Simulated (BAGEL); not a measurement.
**CH5BFO− (SMILES C[BH-](O)F) at B3LYP/6-311+G(d,p) (density fitting with qzvpp-jkfit)**

What is the energy change on altering one bond length of CH5BFO− at B3LYP/6-311+G** (density fitting with qzvpp-jkfit)? 

The results are computed with BAGEL 1.2.2.

## (1) The system as given

CH5BFO−: 9 atoms, total charge -1, spin state singlet. SMILES: `C[BH-](O)F`. The coordinates come from a GFN2-xTB relaxation. This is one conformer, not always the lowest.

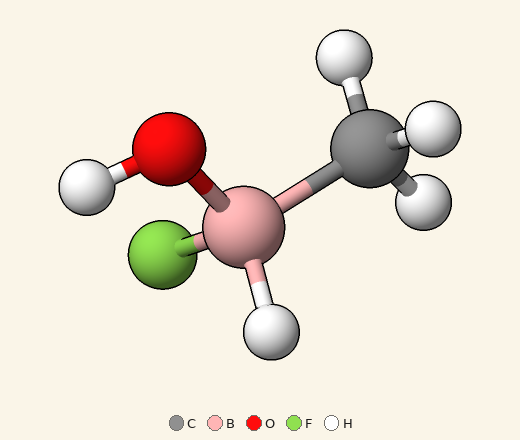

Viewed from a chosen angle; carbon grey, boron pink, oxygen red, fluorine green, hydrogen white.

## (2) The energy at B3LYP/6-311+G(d,p) (density fitting with qzvpp-jkfit)

calc.json

```json
{ "bagel": [

{
  "title": "molecule",
  "basis": "6-311+gss.json",
  "df_basis": "qzvpp-jkfit",
  "angstrom": true,
  "geometry": [
    { "atom": "C", "xyz": [      -0.514550,       0.758990,      -0.631140 ] },
    { "atom": "B", "xyz": [       0.277390,      -0.485140,       0.087140 ] },
    { "atom": "O", "xyz": [       0.819160,      -0.054490,       1.397570 ] },
    { "atom": "F", "xyz": [      -0.659630,      -1.585220,       0.327010 ] },
    { "atom": "H", "xyz": [      -0.967480,       0.449140,      -1.574770 ] },
    { "atom": "H", "xyz": [      -1.309970,       1.147560,       0.004940 ] },
    { "atom": "H", "xyz": [       0.166530,       1.583190,      -0.845590 ] },
    { "atom": "H", "xyz": [       1.164420,      -0.956320,      -0.640040 ] },
    { "atom": "H", "xyz": [       1.024130,      -0.857700,       1.874880 ] }
  ]
},

{
  "title": "ks",
  "xc_func": "b3lyp",
  "charge": -1
},

{
  "title": "print",
  "file": "orbitals.molden",
  "orbitals": true
}

]}
```

The basis set 6-311+G** is read from a file made from the Basis Set Exchange's data (not shown).

The run is started by

```sh
BAGEL_NUM_THREADS=1 BAGEL calc.json > calc.out
```

Output:

```text
* using 1 threads per process

  ===============================================================
  ===============================================================

  *** Geometry ***

  { "atom" : "C", "xyz" : [     -0.972359,      1.434283,     -1.192682 ] },
  { "atom" : "B", "xyz" : [      0.524191,     -0.916782,      0.164671 ] },
  { "atom" : "O", "xyz" : [      1.547988,     -0.102971,      2.641025 ] },
  { "atom" : "F", "xyz" : [     -1.246520,     -2.995632,      0.617959 ] },
  { "atom" : "H", "xyz" : [     -1.828272,      0.848752,     -2.975884 ] },
  { "atom" : "H", "xyz" : [     -2.475485,      2.168574,      0.009335 ] },
  { "atom" : "H", "xyz" : [      0.314696,      2.991796,     -1.597934 ] },
  { "atom" : "H", "xyz" : [      2.200435,     -1.807183,     -1.209500 ] },
  { "atom" : "H", "xyz" : [      1.935325,     -1.620818,      3.543010 ] },

  Number of auxiliary basis functions:      394

  Since a DF basis is specified, we compute 2- and 3-index integrals:
    o Being stored without compression. Storage requirement is 0.044 GB

  Number of basis functions:      118
  Number of electrons      :       33

    * METHOD: MOLECULE                             0.20

  *** Kohn-Sham DFT ***

    * Removing 16683 points whose weight is below 1.00e-10
    * Grid points: 117471

  === Nuclear Repulsion ===
   116.8775406444

       - DIIS with orbital gradients will be used.

  === KS iteration (b3lyp / 6-311+gss.json) ===
      0       -189.96210581          0.20501182           0.46
      1       -163.62918120          0.14961444           0.45
      2       -195.76425493          0.18711503           0.44
      3       -219.97625553          0.13257741           0.43
      4       -227.04820832          0.12246482           0.43
      5       -226.70806165          0.14561945           0.43
      6       -226.01748765          0.14306588           0.44
      7       -144.79303393          0.18911962           0.45
      8       -237.78975613          0.08535035           0.45
      9       -240.03295989          0.05425523           0.45
     10       -239.60033697          0.05432594           0.46
     11       -241.12288713          0.01698873           0.46
     12       -241.23807865          0.00708031           0.44
     13       -241.24786161          0.00462502           0.43
     14       -241.25506195          0.00055412           0.44
     15       -241.25517493          0.00007347           0.43
     16       -241.25517673          0.00003549           0.43
     17       -241.25517715          0.00001235           0.44
     18       -241.25517720          0.00000248           0.45
     19       -241.25517720          0.00000107           0.46
     20       -241.25517720          0.00000023           0.42
     21       -241.25517720          0.00000012           0.43
     22       -241.25517720          0.00000004           0.43
     23       -241.25517720          0.00000001           0.42
     24       -241.25517720          0.00000000           0.44
    * SCF iteration converged.

    * Permanent dipole moment:
           (    0.148310,     0.010629,    -0.218205) a.u.

    * METHOD: KS                                  11.79

    * METHOD: PRINT                                0.04

  ===============================================================
```

Run time: 12 s. Hardware: 1 thread of Arm Neoverse V1, shared host; peak memory 0.61 GiB.

## (3) The distorted shape, same level

input.json

```json
{ "bagel" : [

{
  "title" : "molecule",
  "basis" : "6-311+gss.json",
  "df_basis" : "qzvpp-jkfit",
  "angstrom" : true,
  "geometry" : [
    { "atom" : "C", "xyz" : [   -0.373966,    0.924038,   -0.667128 ] },
    { "atom" : "B", "xyz" : [    0.417974,   -0.320092,    0.051152 ] },
    { "atom" : "O", "xyz" : [    0.959744,    0.110558,    1.361582 ] },
    { "atom" : "F", "xyz" : [   -0.659630,   -1.585220,    0.327010 ] },
    { "atom" : "H", "xyz" : [   -0.826896,    0.614188,   -1.610758 ] },
    { "atom" : "H", "xyz" : [   -1.169386,    1.312608,   -0.031048 ] },
    { "atom" : "H", "xyz" : [    0.307114,    1.748238,   -0.881578 ] },
    { "atom" : "H", "xyz" : [    1.305004,   -0.791272,   -0.676028 ] },
    { "atom" : "H", "xyz" : [    1.164714,   -0.692652,    1.838892 ] }
  ]
},
{
  "title" : "ks",
  "xc_func" : "b3lyp",
  "charge" : -1
},
{
  "title" : "print",
  "file" : "orbitals.molden",
  "orbitals" : true
}

]}
```

The basis set 6-311+G** is read from a file made from the Basis Set Exchange's data (not shown).

The run is started by

```sh
BAGEL_NUM_THREADS=1 BAGEL input.json > input.out
```

Output:

```text
* using 1 threads per process

  ===============================================================
  ===============================================================

  *** Geometry ***

  { "atom" : "C", "xyz" : [     -0.706693,      1.746179,     -1.260689 ] },
  { "atom" : "B", "xyz" : [      0.789856,     -0.604886,      0.096663 ] },
  { "atom" : "O", "xyz" : [      1.813653,      0.208924,      2.573017 ] },
  { "atom" : "F", "xyz" : [     -1.246520,     -2.995632,      0.617959 ] },
  { "atom" : "H", "xyz" : [     -1.562607,      1.160647,     -3.043891 ] },
  { "atom" : "H", "xyz" : [     -2.209819,      2.480470,     -0.058672 ] },
  { "atom" : "H", "xyz" : [      0.580361,      3.303691,     -1.665941 ] },
  { "atom" : "H", "xyz" : [      2.466100,     -1.495287,     -1.277508 ] },
  { "atom" : "H", "xyz" : [      2.200990,     -1.308923,      3.475002 ] },

  Number of auxiliary basis functions:      394

  Since a DF basis is specified, we compute 2- and 3-index integrals:
    o Being stored without compression. Storage requirement is 0.044 GB

  Number of basis functions:      118
  Number of electrons      :       33

    * METHOD: MOLECULE                             0.20

  *** Kohn-Sham DFT ***

    * Removing 16348 points whose weight is below 1.00e-10
    * Grid points: 117806

  === Nuclear Repulsion ===
   112.3867576533

       - DIIS with orbital gradients will be used.

  === KS iteration (b3lyp / 6-311+gss.json) ===
      0       -190.95189500          0.20521143           0.46
      1       -165.17464227          0.14655206           0.44
      2       -196.88143145          0.18310416           0.42
      3       -220.76526060          0.12927130           0.42
      4       -227.62578593          0.11433996           0.43
      5       -231.77005706          0.12640752           0.44
      6       -228.50797252          0.14185048           0.44
      7       -153.81419328          0.19098706           0.43
      8       -241.01012521          0.02184556           0.43
      9       -241.15414882          0.01543003           0.43
     10       -241.20951780          0.01006976           0.43
     11       -241.24322527          0.00290844           0.42
     12       -241.24587816          0.00167488           0.43
     13       -241.24690786          0.00023844           0.42
     14       -241.24691264          0.00021294           0.42
     15       -241.24692902          0.00002543           0.42
     16       -241.24692924          0.00001265           0.42
     17       -241.24692929          0.00000576           0.42
     18       -241.24692930          0.00000111           0.43
     19       -241.24692930          0.00000075           0.43
     20       -241.24692930          0.00000017           0.42
     21       -241.24692930          0.00000010           0.42
     22       -241.24692930          0.00000001           0.42
     23       -241.24692930          0.00000001           0.44
    * SCF iteration converged.

    * Permanent dipole moment:
           (   -0.120685,    -0.341323,    -0.152344) a.u.

    * METHOD: KS                                  11.02

    * METHOD: PRINT                                0.04

  ===============================================================
```

Run time: 11 s. Hardware: 1 thread of Arm Neoverse V1, shared host; peak memory 0.61 GiB.

## (4) Outcome

At B3LYP/6-311+G** (density fitting with qzvpp-jkfit):

| quantity | value |
| --- | --- |
| first shape: total energy | -241.25518 Eh |
| first shape: HOMO energy | -1.27 eV |
| first shape: LUMO energy | 3.79 eV |
| first shape: HOMO–LUMO gap (to an unbound level, set by the basis) | 5.06 eV |
| distorted shape: total energy | -241.24693 Eh |
| distorted shape: HOMO energy | -1.67 eV |
| distorted shape: LUMO energy | 3.72 eV |
| distorted shape: HOMO–LUMO gap (to an unbound level, set by the basis) | 5.38 eV |
| energy change with the B2–F4 bond stretched from 1.465 to 1.685 Å | 0.224 eV |

What this shows: With the B2–F4 bond stretched from 1.465 to 1.685 Å the energy rises by 0.22 eV (21.7 kJ/mol). The first shape isn't relaxed at this level, so the change isn't measured from a minimum.
